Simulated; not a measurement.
# Simulated STM of Pb(110)-(1x3) missing row, part 2 of 3

Wanted: filled- and empty-state images of Pb(110)-(1x3) missing row.

Plane-wave DFT, PBE, built-in PAW (the session's first sound run).

So far, work function, upper face (eV): step 2 (relaxation) 3.71.

## Step 3: Band densities for the images

This step: plane-wave DFT, PBE, built-in PAW; Tersoff-Hamann images.

In the Tersoff-Hamann model the current follows the density of the states between the Fermi level and the bias, at the tip's place. That density is a faint tail, so the mesh is dense, empty bands are added and converged tightly, and narrow windows give the spectrum.

The input, input.yaml:

```yaml
crystal:
  lattice:
    - [14.85, 0.0, 0.0]
    - [0.0, 3.5001785669, 0.0]
    - [0.0, 0.0, 24.0003571337]
  atoms:
    - { symbol: Pb, position: [1.7e-09, 0.0, 0.3541613965] }
    - { symbol: Pb, position: [0.3333333317, 0.0, 0.3541613965] }
    - { symbol: Pb, position: [0.6666666667, 0.0, 0.3541613965] }
    - { symbol: Pb, position: [0.1666666667, 0.5, 0.4270806983] }
    - { symbol: Pb, position: [0.5000000017, 0.5, 0.4270806983] }
    - { symbol: Pb, position: [0.8333333317, 0.5, 0.4270806983] }
    - { symbol: Pb, position: [-0.0002350662, 0.0, 0.5007898342] }
    - { symbol: Pb, position: [0.3335683995, 0.0, 0.5007898342] }
    - { symbol: Pb, position: [0.6666666667, 0.0, 0.4994433573] }
    - { symbol: Pb, position: [0.1666666667, 0.5, 0.5788992887] }
    - { symbol: Pb, position: [0.4977977857, 0.5, 0.5730590273] }
    - { symbol: Pb, position: [0.8355355476, 0.5, 0.5730590273] }
    - { symbol: Pb, position: [-0.0039870964, 0.0, 0.6412679524] }
    - { symbol: Pb, position: [0.3373204298, 0.0, 0.6412679524] }
kpoints:
  mp_grid: { grid: [4, 18, 1] }
hamiltonian:
  xc: pbe
scf:
  occupations: { method: fermi_dirac, width: 0.05 }
  convergence: { dr2_threshold: 1.0e-09 }
  n_extra_bands: 28
efield:
  axis: 3
  dipole_correction: true
  ramp_position: 0.97
  ramp_width: 0.06
output:
  band_densities:
    - { e_range: [-0.1, 0] }
    - { e_range: [-0.5, 0] }
    - { e_range: [-1.0, 0] }
    - { e_range: [0, 0.1] }
    - { e_range: [0, 0.5] }
    - { e_range: [0, 1.0] }
    - { e_range: [-2.0, -1.8] }
    - { e_range: [-1.8, -1.6] }
    - { e_range: [-1.6, -1.4] }
    - { e_range: [-1.4, -1.2] }
    - { e_range: [-1.2, -1.0] }
    - { e_range: [-1.0, -0.8] }
    - { e_range: [-0.8, -0.6] }
    - { e_range: [-0.6, -0.4] }
    - { e_range: [-0.4, -0.2] }
    - { e_range: [-0.2, 0.0] }
    - { e_range: [0.0, 0.2] }
    - { e_range: [0.2, 0.4] }
    - { e_range: [0.4, 0.6] }
    - { e_range: [0.6, 0.8] }
    - { e_range: [0.8, 1.0] }
    - { e_range: [1.0, 1.2] }
    - { e_range: [1.2, 1.4] }
    - { e_range: [1.4, 1.6] }
    - { e_range: [1.6, 1.8] }
    - { e_range: [1.8, 2.0] }
  band_residual_tolerance: 0.0001
  dos: { projected: true, e_range: [-5, 4] }
  write_potential: true
  write_density: true
  volumetric_format: npy
```

Started as:

```
> dft run input.yaml --threads 4 --pin off --max-ram 6144MiB --backend cpu --events-out ev --progress --plain --runs-dir out
```

Numbers of over 12 decimals in the logs are rounded to 6 here.

Log:

```text
[...]
Crystal: 14 atoms, lattice volume = 1247.482 Å³
Basis set: ecut = 420 eV, 24359 PW (Γ)
Bands: 126, of which v1, the nominal top of the filled ones, is band 98 counted from 1 (97 counted from 0)
Symmetry: 4 space group operations
[...]
k-points: 30 of 72
[...]
SCF iter   1: F=—  HF=-166687.584426 eV  |F-HF|=—  |Δ(HF+E_count)|=         —  Δρ=1.02e-3  dr2=4.43e-2  ethr=1.77e-3  p=-0.028 e·Å  D=-4.03e-3 V/Å  ΔV_dip=0.10 eV  dr2_dipole=1.75e-5  V_vac-E_F(+/−)=3.65/3.55 eV  ⟨swp⟩=6.4  Hψ=14971  notcnv=0  defer=265
[...]
SCF iter   9: F=-166687.588064 eV  HF=-166687.588064 eV  |F-HF|=4.37e-10  |Δ(HF+E_count)|=   1.72e-9  Δρ=1.76e-7  dr2=8.31e-10  ethr=1.00e-12  p=-0.023 e·Å  D=-3.38e-3 V/Å  ΔV_dip=0.08 eV  dr2_dipole=2.67e-12  V_vac-E_F(+/−)=3.68/3.60 eV  ⟨swp⟩=16.0  Hψ=25066  notcnv=0
SCF 1 converged in 9 iterations: F = -166687.588064 eV  dr2 = 8.31e-10
[...]
WARN: The input density's exchange-correlation potential varies sharply where the density is thin. Do not read a vacuum level from v_tot or v_xc, or from such a field of the output density. On a cell that repeats whose density bears no net charge and no dipole along the vacuum's axis use v_es (v_loc + v_h of the components); under efield.dipole_correction with no amplitude use v_es + v_field, which holds any external [...]
SCF converged after 9 iterations
Free energy (F): -166687.588064 eV
[...]
Internal energy: -166687.510816 eV  (E = F + TS)
E sigma→0 (E₀):  -166687.549440 eV
Entropy (-TS):   -0.077248 eV (-5.518 meV/atom)
Fermi energy:    1.334194 eV
Dipole field:    D = -0.003381 V/Å  (p = -0.023311 e·Å, saw-weighted, corrected)
Work function:   Φ+ = 3.6794 eV   Φ− = 3.5982 eV
[...]
--- Band table (eV; the first three rows and the last of 30) ---
  k-point 0: bands = [... 94 lower, 0.6835, 1.2056, 1.8653, 2.1565, 2.2523, 2.7527, 3.0707, 3.2123, ... 24 higher]
  k-point 1: bands = [... 94 lower, 0.7012, 1.2388, 1.8775, 2.1456, 2.2640, 2.7457, 3.0179, 3.2249, ... 24 higher]
  k-point 2: bands = [... 94 lower, 0.7686, 1.3330, 1.8636, 2.0137, 2.2769, 2.5906, 2.7715, 2.8032, ... 24 higher]
  k-point 29: bands = [... 94 lower, -0.6315, -0.5237, -0.4458, -0.1520, 0.9265, 1.2057, 1.7242, 1.8372, ... 24 higher]
--- Band densities, each state counted as filled ---
  window                                       electrons  max residual (eV)  cut levels
  e_range: [-0.1, 0]                            0.972222             4.6e-6           0
  e_range: [-0.5, 0]                            3.611111             4.6e-6           0
  e_range: [-1, 0]                              8.222222             4.6e-6           0
  e_range: [0, 0.1]                             1.027778             5.0e-6           0
  e_range: [0, 0.5]                             4.027778             1.9e-5           0
  e_range: [0, 1]                               8.416667             3.3e-5           0
  e_range: [-2, -1.8]                           2.138889             1.9e-6           0
  e_range: [-1.8, -1.6]                         1.250000             7.8e-7           0
  e_range: [-1.6, -1.4]                         2.305556             2.1e-6           0
  e_range: [-1.4, -1.2]                         1.916667             1.6e-6           0
  e_range: [-1.2, -1]                           1.333333             1.1e-6           0
  e_range: [-1, -0.8]                           1.611111             1.3e-6           0
  e_range: [-0.8, -0.6]                         2.222222             1.5e-6           0
  e_range: [-0.6, -0.4]                         1.250000             1.9e-6           0
  e_range: [-0.4, -0.2]                         1.638889             2.0e-6           0
  e_range: [-0.2, 0]                            1.500000             4.6e-6           0
  e_range: [0, 0.2]                             2.083333             9.2e-6           0
  e_range: [0.2, 0.4]                           1.277778             1.2e-5           0
  e_range: [0.4, 0.6]                           1.527778             3.3e-5           0
  e_range: [0.6, 0.8]                           1.583333             3.0e-5           0
  e_range: [0.8, 1]                             1.944444             3.3e-5           0
  e_range: [1, 1.2]                             2.555556             2.8e-5           0
  e_range: [1.2, 1.4]                           1.638889             3.0e-5           0
  e_range: [1.4, 1.6]                           2.638889             3.4e-5           0
  e_range: [1.6, 1.8]                           2.500000             2.8e-5           0
  e_range: [1.8, 2]                             2.222222             3.5e-5           0
```

Elapsed: 2.1 min, on 4 threads of Intel Xeon Platinum 8488C (Sapphire Rapids), shared host; peak memory 4.8 GiB; 8 min of CPU time.

Numbers from this step:

- energy at zero smearing: -166687.5494 eV
- work function, upper face: 3.679 eV
- work function, lower face: 3.598 eV
- dipole along the normal: -0.02331 e·Å
- decay constant at -0.1 V: 1.057 Å⁻¹
- decay constant at -0.5 V: 1.099 Å⁻¹
- decay constant at -1 V: 1.118 Å⁻¹
- decay constant at +0.1 V: 0.9523 Å⁻¹
- decay constant at +0.5 V: 0.9750 Å⁻¹
- decay constant at +1 V: 0.9401 Å⁻¹
- step between the vacuum levels: 0.08116 eV

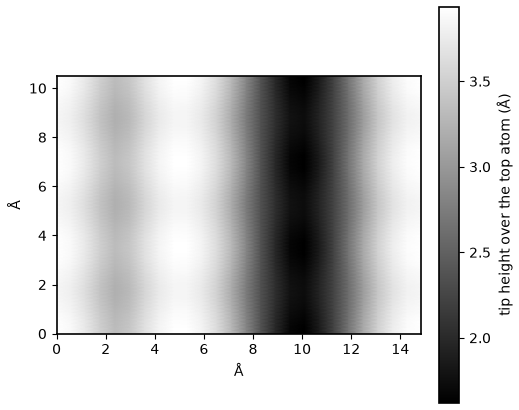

Tip height over the top atom over a1 and a2. Constant current at the density 1.786e-04 e/Å^3, sample bias +1 V. The cell is repeated, with its origin at the lower left corner.

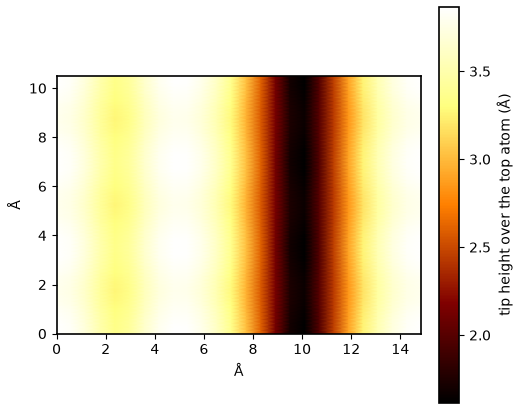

Tip height over the top atom over a1 and a2. Constant current at the density 3.083e-05 e/Å^3, sample bias -0.5 V. The cell is repeated, with its origin at the lower left corner.

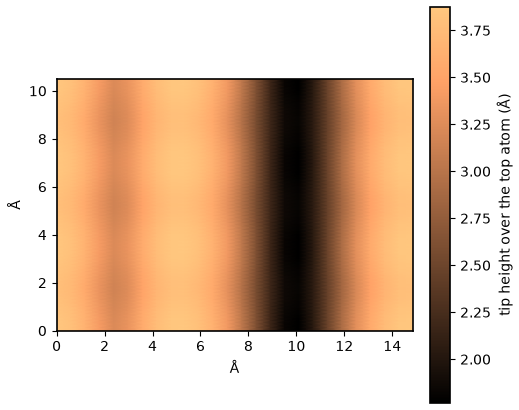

Tip height over the top atom over a1 and a2. Constant current at the density 7.212e-05 e/Å^3, sample bias -1 V. The cell is repeated, with its origin at the lower left corner.

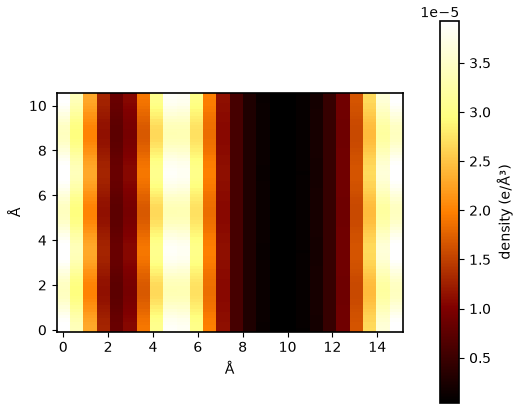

Density over a1 and a2. Constant height 3.5 Å over the top atom, sample bias -0.1 V. The cell is repeated, with its origin at the lower left corner.

The local density of states 4 A over the top atom by energy, zero at the Fermi level; values in e/(Å³ eV):

| energy (eV) | mean over the cell | over Pb (atom 13) |
| --- | --- | --- |
| -1.90 | 5.8e-6 | 1.5e-5 |
| -1.70 | 4.8e-6 | 1.2e-5 |
| -1.50 | 5.1e-6 | 1.3e-5 |
| -1.30 | 2.0e-5 | 4.1e-5 |
| -1.10 | 1.2e-5 | 3.1e-5 |
| -0.90 | 1.7e-5 | 4.4e-5 |
| -0.70 | 4.2e-5 | 9.4e-5 |
| -0.50 | 1.0e-5 | 2.3e-5 |
| -0.30 | 1.4e-5 | 3.0e-5 |
| -0.10 | 3.4e-5 | 8.0e-5 |
| -0.05 | 5.6e-5 | 1.3e-4 |
| 0.05 | 1.3e-4 | 2.9e-4 |
| 0.10 | 1.0e-4 | 2.2e-4 |
| 0.30 | 2.8e-5 | 6.1e-5 |
| 0.50 | 5.1e-5 | 1.0e-4 |
| 0.70 | 5.6e-5 | 1.4e-4 |
| 0.90 | 1.1e-4 | 2.7e-4 |
| 1.10 | 1.5e-4 | 3.5e-4 |
| 1.30 | 9.3e-5 | 2.2e-4 |
| 1.50 | 1.5e-4 | 3.4e-4 |
| 1.70 | 2.8e-4 | 5.5e-4 |
| 1.90 | 6.9e-4 | 0.00134 |

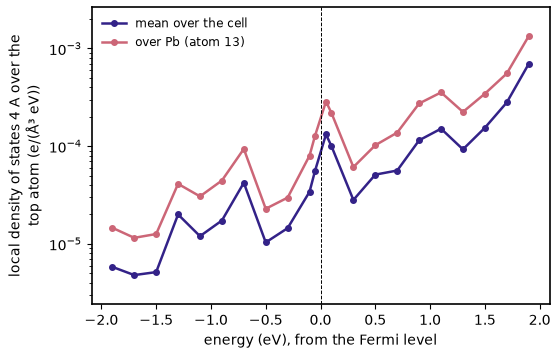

Local density of states 4 A over the top atom, plotted against energy.

States from 0 to 1 eV. Planar mean of the window's density against height over the top atom:

| height over the top atom (Å) | planar mean of the window's density (e/Å³) |
| --- | --- |
| 1.50 | 0.00554 |
| 1.75 | 0.00383 |
| 2.00 | 0.00257 |
| 2.25 | 0.00168 |
| 2.50 | 0.00109 |
| 2.75 | 7.0e-4 |
| 3.00 | 4.5e-4 |
| 3.25 | 2.8e-4 |
| 3.50 | 1.8e-4 |
| 3.75 | 1.1e-4 |
| 4.00 | 7.0e-5 |
| 4.25 | 4.4e-5 |
| 4.50 | 2.7e-5 |
| 4.75 | 1.7e-5 |
| 5.00 | 1.0e-5 |
| 5.25 | 6.5e-6 |
| 5.50 | 4.0e-6 |
| 5.75 | 2.5e-6 |
| 6.00 | 1.5e-6 |
| 6.25 | 9.6e-7 |
| 6.50 | 6.0e-7 |
| 6.75 | 3.7e-7 |
| 7.00 | 2.3e-7 |

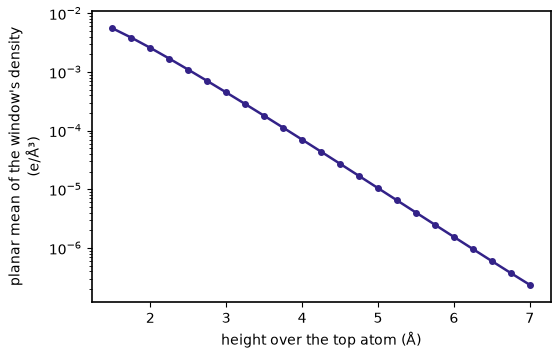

Planar mean of the window's density, plotted against height over the top atom.

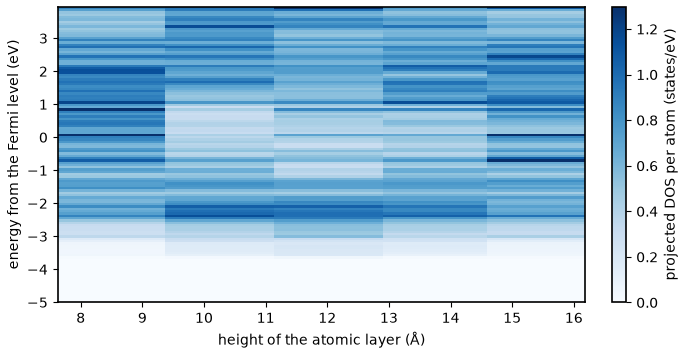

Projected DOS per atom over height of the atomic layer and energy from the Fermi level. Layers: Pb3 Pb3 Pb3 Pb3 Pb2 from below.

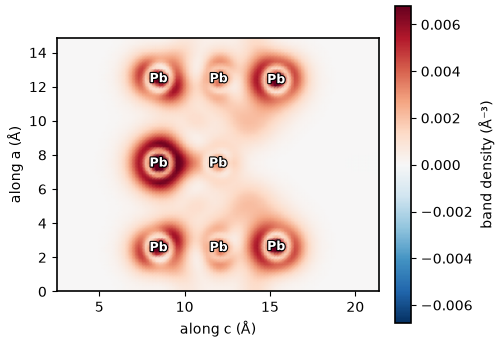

Band density in the ca plane at fractional y = 0.000, with atoms of Pb within 0.2 Å of it. The map starts off the cell's origin, so that atoms lie inside it. The far vacuum is left out of the map.

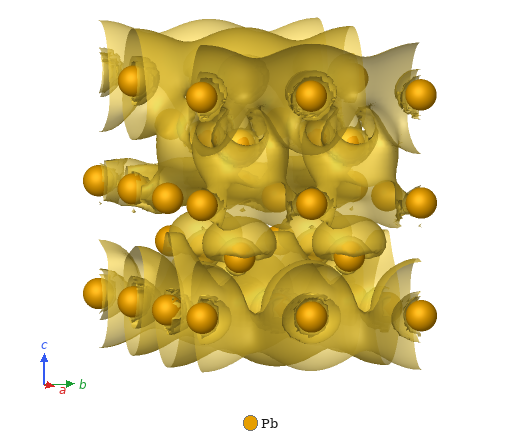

Surface of band density = 0.0023 Å⁻³, which holds about 50 % of the integral of its size. 1×2×1 cells are drawn.

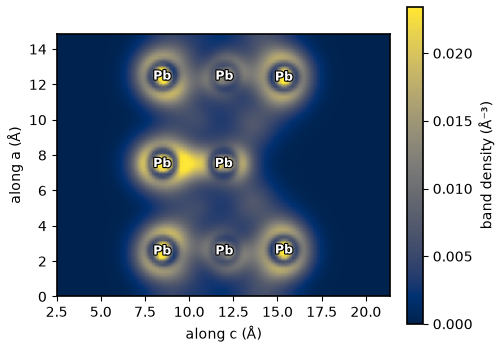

Band density in the ca plane at fractional y = 0.000, with atoms of Pb within 0.2 Å of it. The map starts off the cell's origin, so that atoms lie inside it. The far vacuum is left out of the map.

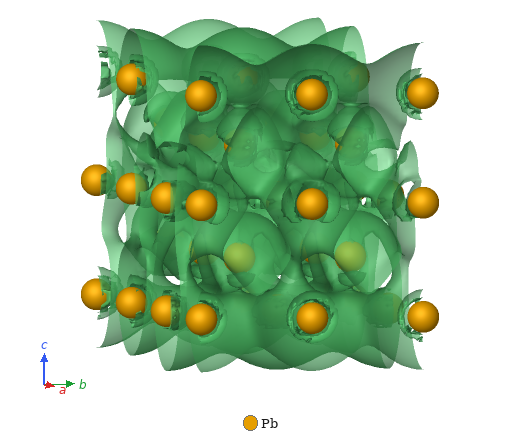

Surface of band density = 0.0064 Å⁻³, which holds about 70 % of the integral of its size. 1×2×1 cells are drawn.

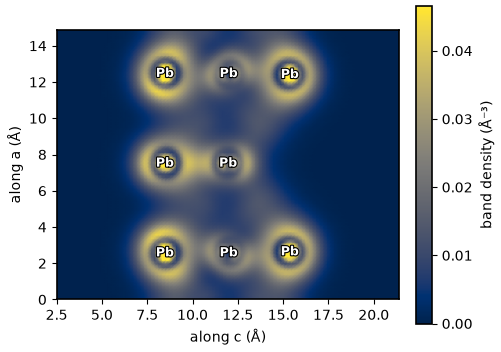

Band density in the ca plane at fractional y = 0.000, with atoms of Pb within 0.2 Å of it. The map starts off the cell's origin, so that atoms lie inside it. The far vacuum is left out of the map.

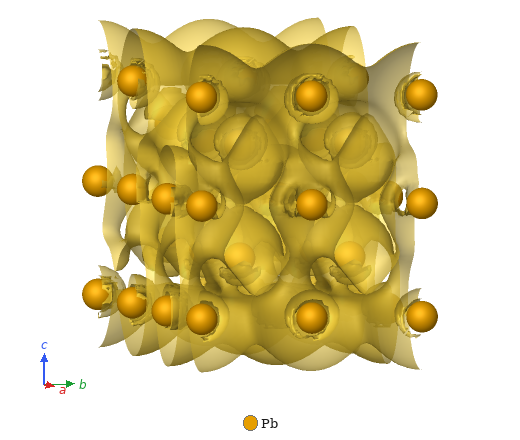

Surface of band density = 0.015 Å⁻³, which holds about 70 % of the integral of its size. 1×2×1 cells are drawn.

By hand: a state at energy E under a flat barrier decays with κ = 0.512 √(barrier in eV) Å⁻¹. For the window at +0.1 V the mean barrier is 3.68 − (+0.05) = 3.63 eV, so κ = 0.98 Å⁻¹ for states at the zone centre; the fit gives 0.95 Å⁻¹. It is smaller, as where the barrier has not reached its full height so near the surface.

Over the biases and setpoints the corrugation runs from 2.1 to 2.3 Å.

(Part 2 of 3 ends here.)

[Logs are printed without paths, hosts, clocks, repeated set-up lines and the standing remarks that a program may print on its own settings, such as how far it seeks lower states.]

[Hosts, paths, dates, database ids (printed as entryN), source tags and the programs' standing remarks are cut or masked in the printed files.]
